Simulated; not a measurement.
# One shape, several levels: singlet CH2FO−

Wanted: a comparison of 6 runs (B3LYP/STO-3G, CAM-B3LYP/STO-3G, PBE0/STO-3G, revPBE/STO-3G, CCSDT/STO-3G, CCSD/STO-3G) of singlet CH2FO−. 

Program for the calculation: unnamed code.

56 further runs of the same task are left out: 56 set aside as unsound or not needed.

### 1 The system as given

CH2FO− has 5 atoms, charge -1, and is taken as a singlet. As SMILES of the parent species, `[O]CF`. The coordinates come from a PBE0-D4/def2-TZVP relaxation. That shape belongs to the parent species and isn't relaxed for this state.

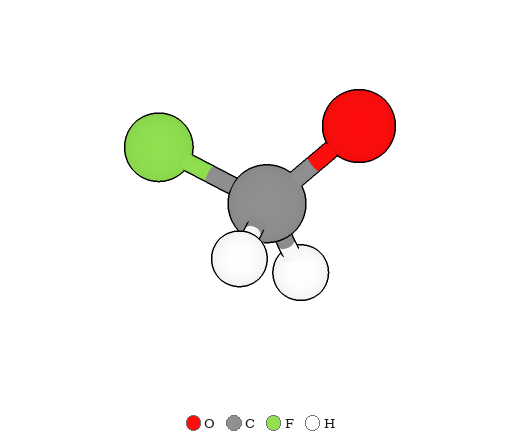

The structure, seen from a chosen angle (oxygen red, carbon grey, fluorine green, hydrogen white).

### 2 A single-point energy at B3LYP/STO-3G (run 1)

Contents of run.yaml:

```yaml
basis:
  gaussian:
    orbitals: STO-3G
crystal:
  periodic: [false, false, false]
  atoms:
    - {symbol: O, position_ang: [-1.122700, 0.202700, 0.610000]}
    - {symbol: C, position_ang: [-0.009600, -0.012300, -0.033000]}
    - {symbol: F, position_ang: [1.105500, -0.174700, 0.757200]}
    - {symbol: H, position_ang: [-0.112900, -0.924800, -0.655200]}
    - {symbol: H, position_ang: [0.189500, 0.835500, -0.720300]}
total_charge: -1
hamiltonian:
  xc: {name: B3LYP}
accuracy: high
```

Started as:

```sh
$ dft run run.yaml --threads 1 --pin off --max-ram 2610MiB --events-out events.jsonl --progress --plain --runs-dir runs
```

Output:

```text
Warning: RAYON_NUM_THREADS=1 ignored (pool sized by the plan → 1); use --threads N
Functional definition: B3LYP
  name "B3LYP"
  parameter a0 = 0.2
  parameter ax = 0.72
  parameter ac = 0.81
  exchange = (1 - a0 - ax)*slater_x + ax*b88_x + a0*exact_x
  correlation = (1 - ac)*vwn_rpa_c + ac*lyp_c
298 factors; integrals over basis functions are off by at most 3.5e-8 eV
mean field evaluation 1: about -5741.6466 eV, gradient 3.4e1 eV
mean field evaluation 2: about -5725.2687 eV, gradient 9.4e1 eV
mean field evaluation 4: about -5745.4320 eV, gradient 1.9e0 eV
mean field evaluation 8: about -5745.4537 eV, gradient 3.5e-2 eV
mean field evaluation 16: about -5745.4537 eV, gradient 7.8e-8 eV
mean field -5745.45373960 eV, -211.1415305219 hartree, gradient 9.3e-8 eV, S^2 0.000000; 0 other end points of the search recorded, 0 dependent functions left out
reference -5745.45375929 eV, -211.1415312454 hartree; 13, 13 occupied and 4, 4 virtual orbitals, 298 factors
Total energy: -5745.45375929 eV, -211.1415312454 hartree
```

Run time: 0.78 s. Hardware: 1 thread of Arm Neoverse V2, shared host; peak memory 0.09 GiB.

### 3 The energy at CAM-B3LYP/STO-3G (run 2)

Changes to run.yaml since step 2:

```diff
@@ -1,4 +1 @@
-basis:
-  gaussian:
-    orbitals: STO-3G
 crystal:
@@ -11,5 +8,6 @@
     - {symbol: H, position_ang: [0.189500, 0.835500, -0.720300]}
+basis:
+  gaussian: {orbitals: STO-3G}
 total_charge: -1
-hamiltonian:
-  xc: {name: B3LYP}
+hamiltonian: {xc: {name: CAM-B3LYP}}
 accuracy: high
```

Started as:

```sh
$ dft run run.yaml --threads 1 --pin off --max-ram 2610MiB --events-out events.jsonl --progress --plain --runs-dir runs
```

Output:

```text
Warning: RAYON_NUM_THREADS=1 ignored (pool sized by the plan → 1); use --threads N
Functional definition: CAM-B3LYP
  name "CAM-B3LYP"
  parameter alpha = 0.19
  parameter beta = 0.46
  parameter omega = 0.33/bohr
[... 1 set-up line as earlier in the session ...]
  exchange = (1 - alpha - beta)*b88_x + beta*b88_x_sr(omega) + alpha*exact_x + beta*exact_x_lr(omega)
  correlation = (1 - ac)*vwn5_c + ac*lyp_c
298 factors; integrals over basis functions are off by at most 3.5e-8 eV
147 factors; integrals over basis functions are off by at most 5.6e-10 eV
mean field evaluation 1: about -5739.0563 eV, gradient 3.5e1 eV
mean field evaluation 2: about -5735.9992 eV, gradient 5.5e1 eV
mean field evaluation 4: about -5743.1122 eV, gradient 8.2e-1 eV
mean field evaluation 8: about -5743.1199 eV, gradient 3.6e-3 eV
mean field evaluation 16: about -5743.1199 eV, gradient 1.7e-8 eV
mean field -5743.11985209 eV, -211.0557617378 hartree, gradient 2.0e-8 eV, S^2 0.000000; 0 other end points of the search recorded, 0 dependent functions left out
reference -5743.11986167 eV, -211.0557620898 hartree; 13, 13 occupied and 4, 4 virtual orbitals, 298 factors
Total energy: -5743.11986167 eV, -211.0557620898 hartree
```

Wall time 0.86 s (1 thread of Arm Neoverse V2, shared host); peak memory 0.091 GiB.

Runs 3 to 4 aren't shown in full; the table further down has their settings and results.

### 4 A single-point energy at CCSDT/STO-3G (run 5)

Changes to run.yaml since step 3:

```diff
@@ -10,4 +10,5 @@
   gaussian: {orbitals: STO-3G}
+scf: {omitted_lower_state_checks: [cluster_reference, increment]}
+correlation: {method: ccsdt, frozen_orbitals: {C: 1, F: 1, H: 0, O: 1}}
+accuracy: high
 total_charge: -1
-hamiltonian: {xc: {name: CAM-B3LYP}}
-accuracy: high
```

Started as:

```sh
$ dft run run.yaml --threads 1 --pin off --max-ram 2610MiB --events-out events.jsonl --progress --plain --runs-dir runs
```

Output:

```text
Warning: RAYON_NUM_THREADS=1 ignored (pool sized by the plan → 1); use --threads N
Functional definition: HF
  name "HF"
  exchange = exact_x
  correlation = 0
these checks for a lower state are left out or cut short: cluster_reference, increment
298 factors; integrals over basis functions are off by at most 3.5e-8 eV
mean field evaluation 1: about -5715.0418 eV, gradient 3.6e1 eV
mean field evaluation 2: about -5715.1992 eV, gradient 3.6e1 eV
mean field evaluation 4: about -5719.2586 eV, gradient 2.2e0 eV
mean field evaluation 8: about -5719.2826 eV, gradient 1.6e-4 eV
mean field -5719.28255867 eV, -210.1797573622 hartree, gradient 2.5e-8 eV, S^2 0.000000; 0 other end points of the search recorded, 0 dependent functions left out
3 core orbitals not correlated: weight in the atoms' cores, before any rotation towards them, 1.000 or more for the frozen orbitals, at most 0.000 for the correlated occupied ones
reference -5719.28255867 eV, -210.1797573622 hartree; 10, 10 occupied and 4, 4 virtual orbitals, 298 factors
second order -2.47314604 eV of doubles, -0.00000000 eV of singles
cycle   1  -2.83973646 eV  change   -3.7e-1 eV  update   8.2e-2
cycle   2  -3.10537040 eV  change   -2.7e-1 eV  update   3.9e-2
cycle   3  -3.24893766 eV  change   -1.4e-1 eV  update   2.2e-2
cycle   4  -3.25969062 eV  change   -1.1e-2 eV  update   5.1e-3
cycle   5  -3.25858972 eV  change    1.1e-3 eV  update   2.9e-3
cycle   6  -3.25784434 eV  change    7.5e-4 eV  update   7.2e-4
cycle   7  -3.25773985 eV  change    1.0e-4 eV  update   2.7e-4
cycle   8  -3.25769956 eV  change    4.0e-5 eV  update   8.5e-5
cycle   9  -3.25769125 eV  change    8.3e-6 eV  update   3.4e-5
cycle  10  -3.25771518 eV  change   -2.4e-5 eV  update   1.4e-5
cycle  11  -3.25771514 eV  change    4.0e-8 eV  update   4.9e-6
cycle  12  -3.25771621 eV  change   -1.1e-6 eV  update   2.0e-6
cycle  13  -3.25771617 eV  change    4.0e-8 eV  update   5.0e-7
cycle  14  -3.25771622 eV  change   -5.6e-8 eV  update   1.7e-7
cycle  15  -3.25771626 eV  change   -3.4e-8 eV  update   7.2e-8
cycle  16  -3.25771636 eV  change   -9.8e-8 eV  update   3.1e-8
cycle  17  -3.25771596 eV  change    3.9e-7 eV  update   6.0e-8
cycle  18  -3.25771587 eV  change    9.8e-8 eV  update   1.9e-8
cycle  19  -3.25771585 eV  change    2.0e-8 eV  update   8.2e-9
cycle  20  -3.25771584 eV  change    4.5e-9 eV  update   3.5e-9
cycle  21  -3.25771584 eV  change   -1.4e-9 eV  update   1.6e-9
Total energy: -5722.54027451 eV, -210.2994762112 hartree
Checks for a lower state left out: cluster_reference, increment
```

Wall time 0.22 s (1 thread of Arm Neoverse V2, shared host).

### 5 A single-point energy at CCSD/STO-3G (run 6)

Changes to run.yaml since step 4:

```diff
@@ -10,5 +10,5 @@
   gaussian: {orbitals: STO-3G}
+accuracy: high
+correlation: {method: ccsd, frozen_orbitals: {C: 1, F: 1, H: 0, O: 1}}
+total_charge: -1
 scf: {omitted_lower_state_checks: [cluster_reference, increment]}
-correlation: {method: ccsdt, frozen_orbitals: {C: 1, F: 1, H: 0, O: 1}}
-accuracy: high
-total_charge: -1
```

Started as:

```sh
$ dft run run.yaml --threads 1 --pin off --max-ram 2610MiB --events-out events.jsonl --progress --plain --runs-dir runs
```

Output:

```text
Warning: RAYON_NUM_THREADS=1 ignored (pool sized by the plan → 1); use --threads N
[... 4 set-up lines as earlier in the session ...]
these checks for a lower state are left out or cut short: cluster_reference, increment
298 factors; integrals over basis functions are off by at most 3.5e-8 eV
mean field evaluation 1: about -5715.0418 eV, gradient 3.6e1 eV
mean field evaluation 2: about -5715.1992 eV, gradient 3.6e1 eV
mean field evaluation 4: about -5719.2586 eV, gradient 2.2e0 eV
mean field evaluation 8: about -5719.2826 eV, gradient 1.6e-4 eV
mean field -5719.28255867 eV, -210.1797573622 hartree, gradient 2.5e-8 eV, S^2 0.000000; 0 other end points of the search recorded, 0 dependent functions left out
3 core orbitals not correlated: weight in the atoms' cores, before any rotation towards them, 1.000 or more for the frozen orbitals, at most 0.000 for the correlated occupied ones
reference -5719.28255867 eV, -210.1797573622 hartree; 10, 10 occupied and 4, 4 virtual orbitals, 298 factors
second order -2.47314604 eV of doubles, -0.00000000 eV of singles
cycle   1  -2.83973648 eV  change   -3.7e-1 eV  update   7.5e-2
cycle   2  -3.06451263 eV  change   -2.2e-1 eV  update   2.4e-2
cycle   3  -3.12723694 eV  change   -6.3e-2 eV  update   1.3e-2
cycle   4  -3.12552628 eV  change    1.7e-3 eV  update   2.9e-3
cycle   5  -3.12454909 eV  change    9.8e-4 eV  update   7.9e-4
cycle   6  -3.12455078 eV  change   -1.7e-6 eV  update   2.4e-4
cycle   7  -3.12446002 eV  change    9.1e-5 eV  update   6.3e-5
cycle   8  -3.12446620 eV  change   -6.2e-6 eV  update   1.8e-5
cycle   9  -3.12447589 eV  change   -9.7e-6 eV  update   5.9e-6
cycle  10  -3.12447448 eV  change    1.4e-6 eV  update   1.8e-6
cycle  11  -3.12447476 eV  change   -2.7e-7 eV  update   4.3e-7
cycle  12  -3.12447479 eV  change   -3.6e-8 eV  update   1.2e-7
cycle  13  -3.12447492 eV  change   -1.3e-7 eV  update   4.2e-8
cycle  14  -3.12447492 eV  change    5.2e-9 eV  update   1.5e-8
cycle  15  -3.12447464 eV  change    2.8e-7 eV  update   5.2e-8
cycle  16  -3.12447456 eV  change    8.0e-8 eV  update   1.7e-8
cycle  17  -3.12447455 eV  change    5.9e-9 eV  update   3.9e-9
cycle  18  -3.12447455 eV  change   -1.5e-9 eV  update   1.3e-9
cycle  19  -3.12447455 eV  change  -9.3e-10 eV  update  3.7e-10
Total energy: -5722.40703322 eV, -210.2945796841 hartree
Checks for a lower state left out: cluster_reference, increment
```

Run time: 0.12 s. Hardware: 1 thread of Arm Neoverse V2, shared host.

### 6 All runs side by side

| run | level | frozen core orbitals | energy (Eh) | wall time |
| --- | --- | --- | --- | --- |
| 1 | B3LYP/STO-3G | – | -211.141531 | 0.78 s |
| 2 | CAM-B3LYP/STO-3G | – | -211.055762 | 0.86 s |
| 3 | PBE0/STO-3G | – | -210.965483 | 0.82 s |
| 4 | revPBE/STO-3G | – | -211.100774 | 0.74 s |
| 5 | CCSDT/STO-3G | 3 | -210.299476 | 0.22 s |
| 6 | CCSD/STO-3G | 3 | -210.294580 | 0.12 s |

### 7 Results

```
                                          quantity          value
                               run 6: total energy  -210.29458 Eh
run 6: correlation energy (3 core orbitals frozen)     -114.8 mEh
                              run 6: T1 diagnostic          0.014
```

In words: Totals of different functionals can't be ranked against each other. In runs 1, 2, 3, 4, 5, 6 the basis is minimal, so the values are rough. All runs together took 3.5 s, the longest 0.86 s.
